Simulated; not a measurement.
# Run report: CdSnS2, geometry relaxation (part 1 of 3)

CdSnS2 (I4₁/amd, 8 atoms in the cell), computed with DFT, PBEsol, plane waves, PAW, no spin polarisation.

The structure was built on a prototype by a generator; it need not be a known phase. Figures and captions count atoms from 1; the log counts them from 0 in places.

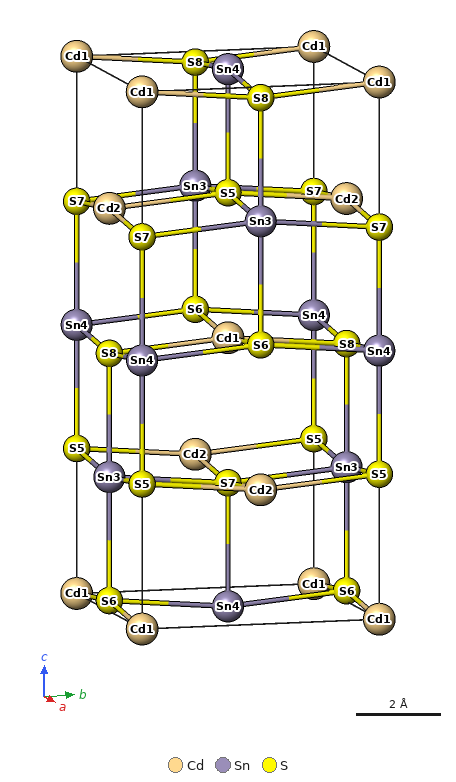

*The input geometry (ball-and-stick view of the cell 2 times as large as that of the calculation, set on its symmetry axes, seen slightly off an axis; atoms are numbered from 1 in the order of the input). An atom can appear more than once, as a periodic image.*

**The input**
```yaml
crystal:
  lattice:
    - [-2.9291004, 2.9291004, 6.46881925]
    - [2.9291004, -2.9291004, 6.46881925]
    - [2.9291004, 2.9291004, -6.46881925]
  atoms:
    - { symbol: Cd, position: [0.0, 0.0, 0.0] }
    - { symbol: Cd, position: [0.75, 0.25, 0.5] }
    - { symbol: Sn, position: [0.25, 0.75, 0.5] }
    - { symbol: Sn, position: [0.5, 0.5, 0.0] }
    - { symbol: S, position: [0.26997976, 0.26997976, 0.0] }
    - { symbol: S, position: [0.01997976, 0.51997976, 0.5] }
    - { symbol: S, position: [0.73002024, 0.73002024, 0.0] }
    - { symbol: S, position: [0.48002024, 0.98002024, 0.5] }
kpoints:
  mp_grid: { grid: [6, 6, 6] }
hamiltonian:
  xc: pbesol
scf:
  occupations: { method: fermi_dirac, width: 0.03 }
relax:
  f_tol: 0.01
  cell: {}
  max_steps: 120
output:
  write_density: true
  write_potential: true
  elf: true
  volumetric_format: npy
```

Command:
```bash
dft run input.yaml --threads 4 --pin off --max-ram 4608MiB --backend cpu --events-out ev --progress --plain --runs-dir out
```

**Log**
```
Engine: dft, aarch64-unknown-linux-gnu
Pseudopotentials: kind: paw
Pseudopotential: Cd, paw, valence charge 20, recommended cutoff 420 eV (normal), Cd.paw
Pseudopotential: Sn, paw, valence charge 14, recommended cutoff 420 eV (normal), Sn.paw
Pseudopotential: S, paw, valence charge 6, recommended cutoff 420 eV (normal), S.paw
Functional definition: PBEsol
  exchange = pbesol_x
  correlation = pbesol_c
Crystal: 8 atoms, lattice volume = 222.000 Å³
Basis set: ecut = 420 eV, 4341 PW (Γ), exchange–correlation on 108×108×108 points (8 copies of the dense FFT grid, shifted against one another)
Bands: 56, of which v1, the nominal top of the filled ones, is band 46 counted from 1 (45 counted from 0)
Symmetry: 16 space group operations
Space group: I41/amd (ITA 141), of the structure as read, at distance tolerance 6.1e-5 Å
k-points: 30 of 216
Non-local potential: Cd, projectors of the file, l = 0: 3, l = 1: 2, l = 2: 2, l = 3: 1
Non-local potential: Sn, projectors of the file, l = 0: 2, l = 1: 2, l = 2: 2, l = 3: 2
Non-local potential: S, projectors of the file, l = 0: 2, l = 1: 2, l = 2: 2
PAW form: soft (Blöchl's): semilocal exchange-correlation on the pseudo side does not see the compensation charge
PAW frozen core: Cd, regenerated for the run's functional, and the local potential with it (the file was generated under x = pbe(κ = 0.804, μ = 0.2195149727645171), c = pbe(β = 0.06672455060314922))
PAW frozen core: Sn, regenerated for the run's functional, and the local potential with it (the file was generated under x = pbe(κ = 0.804, μ = 0.2195149727645171), c = pbe(β = 0.06672455060314922))
PAW frozen core: S, regenerated for the run's functional, and the local potential with it (the file was generated under x = pbe(κ = 0.804, μ = 0.2195149727645171), c = pbe(β = 0.06672455060314922))
PAW one-centre angular grid: Cd, 590 points (default); XC on 64 Gauss nodes
PAW one-centre angular grid: Sn, 590 points (default); XC on 64 Gauss nodes
PAW one-centre angular grid: S, 110 points (default); XC on 64 Gauss nodes
Initial density: superposition of atomic densities (neutral atoms: chi_scale 0, normalization atom), corrected by the library's trained network
Initial wavefunctions: pseudopotential atomic-orbital guess
Functional: x = pbesol(κ = 0.804, μ = 0.12345679012345678), c = pbesol(β = 0.046)
SCF iter   1: F=—  HF=-31808.977589 eV  |F-HF|=—  |Δ(HF+E_count)|=         —  Δρ=5.42e-3  dr2=1.14e-1  ethr=1.77e-3  ⟨swp⟩=6.9  Hψ=6497  notcnv=0  defer=6
preconditioner: auto → LDOS  [metal: Δε(μ)=0.025 eV  Ē_g=13.162 eV  σ=0.030 eV  W_gap=0.20  n_scr=44 (ndim 8)  ℏωp=21.7 eV  f_vac=0.022  D(μ)=3.43/eV (n_scr^D=14)  β→1.0]
SCF iter   2: F=—  HF=-31808.954999 eV  |F-HF|=—  |Δ(HF+E_count)|=   2.26e-2  Δρ=3.52e-3  dr2=2.07e-2  ethr=1.23e-4  ⟨swp⟩=3.1  Hψ=3810  notcnv=0  defer=93
SCF iter   3: F=—  HF=-31808.947458 eV  |F-HF|=—  |Δ(HF+E_count)|=   7.54e-3  Δρ=1.48e-3  dr2=3.17e-3  ethr=2.26e-5  ⟨swp⟩=2.0  Hψ=3174  notcnv=0  defer=93
SCF iter   4: F=—  HF=-31808.946278 eV  |F-HF|=—  |Δ(HF+E_count)|=   1.18e-3  Δρ=2.10e-4  dr2=8.94e-5  ethr=3.45e-6  ⟨swp⟩=2.0  Hψ=2697  notcnv=0  defer=93
SCF iter   5: F=—  HF=-31808.946209 eV  |F-HF|=—  |Δ(HF+E_count)|=   6.91e-5  Δρ=4.94e-5  dr2=6.73e-6  ethr=9.72e-8  ⟨swp⟩=2.0  Hψ=2734  notcnv=0  defer=93
SCF iter   6: F=—  HF=-31808.946206 eV  |F-HF|=—  |Δ(HF+E_count)|=   2.66e-6  Δρ=1.01e-5  dr2=1.52e-7  ethr=7.31e-9  ⟨swp⟩=2.0  Hψ=2731  notcnv=0  defer=93
SCF iter   7: F=-31808.946206 eV  HF=-31808.946206 eV  |F-HF|=3.29e-9  |Δ(HF+E_count)|=   3.48e-8  Δρ=2.02e-6  dr2=9.79e-9  ethr=1.09e-10  ⟨swp⟩=8.5  Hψ=9632  notcnv=0
SCF 1 converged in 7 iterations: F = -31808.946206 eV  dr2 = 9.79e-9
  greatest PAW one-centre occupation: 1.000 electrons in one spin orbital (limit 2), on the Cd atom at site 1 (counted from 0), in its partial waves of l = 0
relax step   1: F+E_penalty+E_count = -31808.94620638 eV  Δ(F+E_penalty+E_count) = +0.000e0 eV  max|allowed force component| = 2.489e-1 eV/Å  Δτ_max = 0.0000 Å  P = -8.768 GPa  Ω = 222.000 Å³  (7 SCF iters, dr2 threshold 1.00e-7 eV, accepted)
Crystal: 8 atoms, lattice volume = 192.462 Å³
Basis set: ecut = 420 eV, 3741 PW (Γ), exchange–correlation on 108×108×108 points (8 copies of the dense FFT grid, shifted against one another)
Initial density: handed on by an earlier stage of this run
Initial wavefunctions: those handed on with the density
iter 1 solved again at ethr=2.69e-5 eV; its pass at ethr=3.10e-3 eV (dr2=2.47e-2 eV) is discarded
SCF iter   1: F=—  HF=-31810.290044 eV  |F-HF|=—  |Δ(HF+E_count)|=         —  Δρ=3.09e-3  dr2=2.41e-2  ethr=2.69e-5  ⟨swp⟩=3.0  Hψ=9314  notcnv=0
preconditioner: auto → Kerker (q_TF=auto, 2.412 Å⁻¹)  [metal: Δε(μ)=0.026 eV  Ē_g=13.702 eV  σ=0.030 eV  W_gap=0.21  n_scr=36 (ndim 8)  ℏωp=23.3 eV  f_vac=0.000  D(μ)=3.12/eV (n_scr^D=14)]
SCF iter   2: F=—  HF=-31810.286605 eV  |F-HF|=—  |Δ(HF+E_count)|=   3.44e-3  Δρ=2.06e-3  dr2=1.06e-2  ethr=2.62e-5  ⟨swp⟩=1.0  Hψ=1681  notcnv=0
SCF iter   3: F=—  HF=-31810.284770 eV  |F-HF|=—  |Δ(HF+E_count)|=   1.84e-3  Δρ=4.78e-4  dr2=7.08e-4  ethr=1.15e-5  ⟨swp⟩=2.5  Hψ=2539  notcnv=0
SCF iter   4: F=—  HF=-31810.284786 eV  |F-HF|=—  |Δ(HF+E_count)|=   1.65e-5  Δρ=1.91e-4  dr2=8.22e-5  ethr=7.69e-7  ⟨swp⟩=2.4  Hψ=2714  notcnv=0
SCF iter   5: F=—  HF=-31810.284839 eV  |F-HF|=—  |Δ(HF+E_count)|=   5.30e-5  Δρ=4.41e-5  dr2=3.29e-6  ethr=8.93e-8  ⟨swp⟩=2.1  Hψ=2491  notcnv=0
SCF iter   6: F=-31810.284843 eV  HF=-31810.284843 eV  |F-HF|=1.18e-7  |Δ(HF+E_count)|=   3.73e-6  Δρ=9.66e-6  dr2=1.66e-7  ethr=8.70e-10  ⟨swp⟩=9.5  Hψ=11219  notcnv=0
SCF 2 converged in 6 iterations: F = -31810.284843 eV  dr2 = 1.66e-7
relax step   2: F+E_penalty+E_count = -31810.28484316 eV  Δ(F+E_penalty+E_count) = -1.339e0 eV  max|allowed force component| = 2.961e-1 eV/Å  Δτ_max = 0.0452 Å  P = -4.343 GPa  Ω = 192.462 Å³  energy of the carried Pulay correction = +3.831e-3 eV  (6 SCF iters, dr2 threshold 8.00e-7 eV, accepted)
Crystal: 8 atoms, lattice volume = 173.363 Å³
Basis set: ecut = 420 eV, 3419 PW (Γ), exchange–correlation on 108×108×108 points (8 copies of the dense FFT grid, shifted against one another)
iter 1 solved again at ethr=2.78e-5 eV; its pass at ethr=3.10e-3 eV (dr2=2.55e-2 eV) is discarded
SCF iter   1: F=—  HF=-31810.717147 eV  |F-HF|=—  |Δ(HF+E_count)|=         —  Δρ=3.90e-3  dr2=2.36e-2  ethr=2.78e-5  ⟨swp⟩=3.1  Hψ=9043  notcnv=0
preconditioner: auto → Kerker (q_TF=auto, 2.455 Å⁻¹)  [metal: Δε(μ)=0.033 eV  Ē_g=14.036 eV  σ=0.030 eV  W_gap=0.26  n_scr=36 (ndim 8)  ℏωp=24.6 eV  f_vac=0.000  D(μ)=3.17/eV (n_scr^D=14)]
SCF iter   2: F=—  HF=-31810.714739 eV  |F-HF|=—  |Δ(HF+E_count)|=   2.41e-3  Δρ=2.49e-3  dr2=1.09e-2  ethr=2.56e-5  ⟨swp⟩=1.0  Hψ=1680  notcnv=0
SCF iter   3: F=—  HF=-31810.713503 eV  |F-HF|=—  |Δ(HF+E_count)|=   1.24e-3  Δρ=4.54e-4  dr2=6.04e-4  ethr=1.19e-5  ⟨swp⟩=2.3  Hψ=2496  notcnv=0
SCF iter   4: F=—  HF=-31810.713492 eV  |F-HF|=—  |Δ(HF+E_count)|=   1.13e-5  Δρ=1.81e-4  dr2=5.43e-5  ethr=6.56e-7  ⟨swp⟩=2.0  Hψ=2416  notcnv=0
SCF iter   5: F=—  HF=-31810.713502 eV  |F-HF|=—  |Δ(HF+E_count)|=   9.52e-6  Δρ=4.89e-5  dr2=5.12e-6  ethr=5.91e-8  ⟨swp⟩=2.0  Hψ=2986  notcnv=0
SCF iter   6: F=-31810.713504 eV  HF=-31810.713504 eV  |F-HF|=7.57e-8  |Δ(HF+E_count)|=   2.16e-6  Δρ=1.31e-5  dr2=3.24e-7  ethr=8.70e-10  ⟨swp⟩=9.8  Hψ=11439  notcnv=0
SCF 3 converged in 6 iterations: F = -31810.713504 eV  dr2 = 3.24e-7
relax step   3: F+E_penalty+E_count = -31810.71350370 eV  Δ(F+E_penalty+E_count) = -4.287e-1 eV  max|allowed force component| = 2.420e-1 eV/Å  Δτ_max = 0.1297 Å  P = +0.778 GPa  Ω = 173.363 Å³  energy of the carried Pulay correction = +6.613e-3 eV  (6 SCF iters, dr2 threshold 8.00e-7 eV, accepted)
Crystal: 8 atoms, lattice volume = 167.938 Å³
Basis set: ecut = 420 eV, 3291 PW (Γ), exchange–correlation on 108×108×108 points (8 copies of the dense FFT grid, shifted against one another)
iter 1 solved again at ethr=3.06e-5 eV; its pass at ethr=3.10e-3 eV (dr2=2.82e-2 eV) is discarded
SCF iter   1: F=—  HF=-31811.006806 eV  |F-HF|=—  |Δ(HF+E_count)|=         —  Δρ=4.55e-3  dr2=2.91e-2  ethr=3.06e-5  ⟨swp⟩=2.7  Hψ=8863  notcnv=0
preconditioner: auto → Kerker (q_TF=auto, 2.468 Å⁻¹)  [metal: Δε(μ)=0.063 eV  Ē_g=14.083 eV  σ=0.030 eV  W_gap=0.46  n_scr=36 (ndim 8)  ℏωp=25.0 eV  f_vac=0.000  D(μ)=2.27/eV (n_scr^D=10)]
SCF iter   2: F=—  HF=-31811.003995 eV  |F-HF|=—  |Δ(HF+E_count)|=   2.81e-3  Δρ=2.83e-3  dr2=1.35e-2  ethr=3.06e-5  ⟨swp⟩=1.0  Hψ=1680  notcnv=0
SCF iter   3: F=—  HF=-31811.001870 eV  |F-HF|=—  |Δ(HF+E_count)|=   2.12e-3  Δρ=3.79e-4  dr2=5.93e-4  ethr=1.46e-5  ⟨swp⟩=2.3  Hψ=2215  notcnv=0
SCF iter   4: F=—  HF=-31811.001755 eV  |F-HF|=—  |Δ(HF+E_count)|=   1.16e-4  Δρ=1.07e-4  dr2=2.89e-5  ethr=6.45e-7  ⟨swp⟩=2.0  Hψ=2102  notcnv=0
SCF iter   5: F=—  HF=-31811.001757 eV  |F-HF|=—  |Δ(HF+E_count)|=   2.75e-6  Δρ=3.71e-5  dr2=2.83e-6  ethr=3.14e-8  ⟨swp⟩=2.0  Hψ=2800  notcnv=0
SCF iter   6: F=-31811.001757 eV  HF=-31811.001757 eV  |F-HF|=1.16e-7  |Δ(HF+E_count)|=   2.17e-9  Δρ=1.01e-5  dr2=2.41e-7  ethr=8.70e-10  ⟨swp⟩=9.7  Hψ=10957  notcnv=0
SCF 4 converged in 6 iterations: F = -31811.001757 eV  dr2 = 2.41e-7
  Residual-converged pass: ⟨swp⟩=1.1  Hψ=1803  notcnv=0  max |occ|·‖R‖ = 7.0e-9 eV (tolerance 1.0e-8 eV)  dr2=2.41e-7  dr2_onsite=3.84e-8  max |Δocc| = 2.9e-10
relax step   4: F+E_penalty+E_count = -31811.00175728 eV  Δ(F+E_penalty+E_count) = -2.883e-1 eV  max|allowed force component| = 9.789e-2 eV/Å  Δτ_max = 0.1557 Å  P = +2.220 GPa  Ω = 167.938 Å³  energy of the carried Pulay correction = +7.454e-3 eV  (6 SCF iters, dr2 threshold 8.00e-7 eV, accepted)
Crystal: 8 atoms, lattice volume = 171.253 Å³
Basis set: ecut = 420 eV, 3355 PW (Γ), exchange–correlation on 108×108×108 points (8 copies of the dense FFT grid, shifted against one another)
iter 1 solved again at ethr=4.26e-5 eV; its pass at ethr=3.10e-3 eV (dr2=3.92e-2 eV) is discarded
SCF iter   1: F=—  HF=-31811.028369 eV  |F-HF|=—  |Δ(HF+E_count)|=         —  Δρ=4.29e-3  dr2=3.97e-2  ethr=4.26e-5  ⟨swp⟩=2.8  Hψ=9390  notcnv=0
preconditioner: auto → Resta (q_TF=auto, 2.460 Å⁻¹)  ε∞=4.1  [insulator: Δε(μ)=0.140 eV  Ē_g=13.979 eV  σ=0.030 eV  W_gap=0.77  n_scr=36 (ndim 8)  ℏωp=24.7 eV  f_vac=0.000  D(μ)=0.71/eV (n_scr^D=0)  ε∞_Penn≈4.1]
SCF iter   2: F=—  HF=-31811.020713 eV  |F-HF|=—  |Δ(HF+E_count)|=   7.66e-3  Δρ=2.28e-3  dr2=9.55e-3  ethr=4.26e-5  ⟨swp⟩=2.1  Hψ=1999  notcnv=0
SCF iter   3: F=—  HF=-31811.019031 eV  |F-HF|=—  |Δ(HF+E_count)|=   1.68e-3  Δρ=4.33e-4  dr2=2.75e-4  ethr=1.04e-5  ⟨swp⟩=2.0  Hψ=2063  notcnv=0
SCF iter   4: F=—  HF=-31811.018992 eV  |F-HF|=—  |Δ(HF+E_count)|=   3.89e-5  Δρ=1.36e-4  dr2=2.31e-5  ethr=2.98e-7  ⟨swp⟩=2.1  Hψ=2622  notcnv=0
SCF iter   5: F=—  HF=-31811.018994 eV  |F-HF|=—  |Δ(HF+E_count)|=   1.81e-6  Δρ=3.68e-5  dr2=2.35e-6  ethr=2.51e-8  ⟨swp⟩=2.0  Hψ=2852  notcnv=0
SCF iter   6: F=-31811.018995 eV  HF=-31811.018995 eV  |F-HF|=3.17e-8  |Δ(HF+E_count)|=   9.33e-7  Δρ=6.96e-6  dr2=7.28e-8  ethr=8.70e-10  ⟨swp⟩=9.3  Hψ=11015  notcnv=0
SCF 5 converged in 6 iterations: F = -31811.018995 eV  dr2 = 7.28e-8
relax step   5: F+E_penalty+E_count = -31811.01899499 eV  Δ(F+E_penalty+E_count) = -1.724e-2 eV  max|allowed force component| = 3.789e-1 eV/Å  Δτ_max = 0.1236 Å  P = +1.610 GPa  Ω = 171.253 Å³  energy of the carried Pulay correction = +6.938e-3 eV  (6 SCF iters, dr2 threshold 8.00e-7 eV, accepted)
Crystal: 8 atoms, lattice volume = 173.408 Å³
Basis set: ecut = 420 eV, 3427 PW (Γ), exchange–correlation on 108×108×108 points (8 copies of the dense FFT grid, shifted against one another)
iter 1 solved again at ethr=1.25e-5 eV; its pass at ethr=3.10e-3 eV (dr2=1.15e-2 eV) is discarded
SCF iter   1: F=—  HF=-31811.091565 eV  |F-HF|=—  |Δ(HF+E_count)|=         —  Δρ=2.20e-3  dr2=1.14e-2  ethr=1.25e-5  ⟨swp⟩=3.0  Hψ=8307  notcnv=0
preconditioner: auto → Resta (q_TF=auto, 2.455 Å⁻¹)  ε∞=4.1  [insulator: Δε(μ)=0.174 eV  Ē_g=13.952 eV  σ=0.030 eV  W_gap=0.75  n_scr=36 (ndim 8)  ℏωp=24.6 eV  f_vac=0.000  D(μ)=0.58/eV (n_scr^D=0)  ε∞_Penn≈4.1]
SCF iter   2: F=—  HF=-31811.089288 eV  |F-HF|=—  |Δ(HF+E_count)|=   2.28e-3  Δρ=1.12e-3  dr2=2.61e-3  ethr=1.24e-5  ⟨swp⟩=1.7  Hψ=1728  notcnv=0
SCF iter   3: F=—  HF=-31811.088821 eV  |F-HF|=—  |Δ(HF+E_count)|=   4.67e-4  Δρ=2.37e-4  dr2=7.74e-5  ethr=2.84e-6  ⟨swp⟩=2.0  Hψ=2044  notcnv=0
SCF iter   4: F=—  HF=-31811.088752 eV  |F-HF|=—  |Δ(HF+E_count)|=   6.92e-5  Δρ=6.50e-5  dr2=6.06e-6  ethr=8.41e-8  ⟨swp⟩=2.0  Hψ=2557  notcnv=0
SCF iter   5: F=-31811.088752 eV  HF=-31811.088752 eV  |F-HF|=6.20e-8  |Δ(HF+E_count)|=   1.14e-7  Δρ=1.88e-5  dr2=6.26e-7  ethr=8.70e-10  ⟨swp⟩=9.9  Hψ=13336  notcnv=0
SCF 6 converged in 5 iterations: F = -31811.088752 eV  dr2 = 6.26e-7
relax step   6: F+E_penalty+E_count = -31811.08875242 eV  Δ(F+E_penalty+E_count) = -6.976e-2 eV  max|allowed force component| = 2.490e-2 eV/Å  Δτ_max = 0.0654 Å  P = +0.076 GPa  Ω = 173.408 Å³  energy of the carried Pulay correction = +6.607e-3 eV  (5 SCF iters, dr2 threshold 8.00e-7 eV, accepted)
Crystal: 8 atoms, lattice volume = 173.487 Å³
iter 1 solved again at ethr=4.92e-8 eV; its pass at ethr=3.10e-3 eV (dr2=4.53e-5 eV) is discarded
```

The PBEsol relaxation behind this (8 atoms in its input) took 55 s of wall time on 4 threads of Arm Neoverse V1, with a peak memory of 0.88 GiB. The host was shared with other jobs. The program was a development build.
